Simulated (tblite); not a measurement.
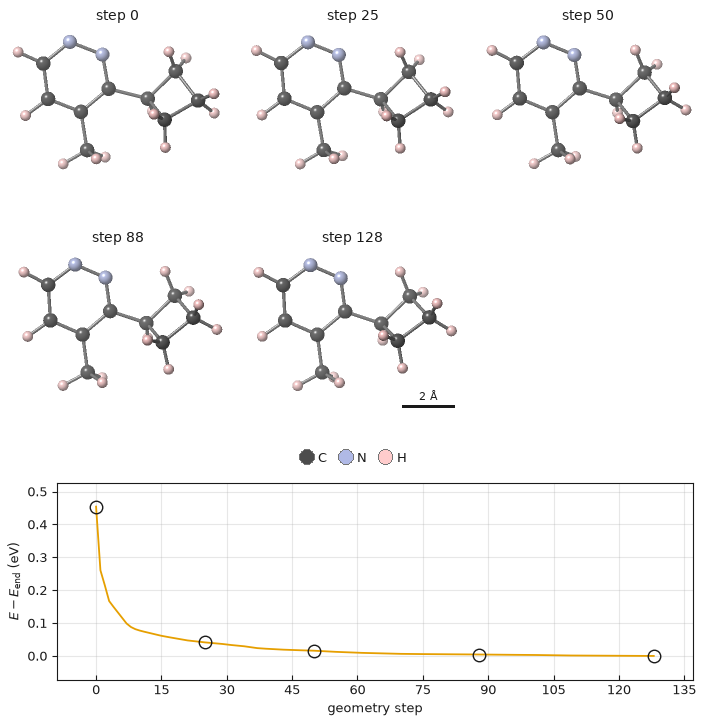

Frames of a relaxation of C₉H₁₂N₂, marked on the history of the run. A ball-and-stick model, seen face on.

Computed with GFN2-xTB geometry optimisation, gas phase in tblite. 

### Describe the path.

The energy falls by 0.454 eV in 128 geometry steps. The largest move after the best rigid fit is that of an H atom, 0.71 Å. By element the largest moves are H 0.71 Å, N 0.38 Å, C 0.33 Å. Some distances before and after: C–C 1.575 → 1.495 Å, N–N 1.366 → 1.299 Å, C–N 1.352 → 1.321 Å, C–H 1.112 → 1.086 Å. Bond angles that change, for instance: C–C–C 126.1° → 121.2°, C–C–H 115.2° → 111.4°, C–C–C 118.8° → 115.3°. The run took 0.99 s on 1 thread of Arm Neoverse V2 (shared host). From step 0 to 25: an H atom moves most (0.22 Å), energy −0.413 eV. From step 25 to 50: an H atom moves most (0.31 Å), energy −0.025 eV. From step 50 to 88: an H atom moves most (0.31 Å), energy −0.012 eV. From step 88 to 128: H atoms move most (0.22 Å), energy −0.004 eV.
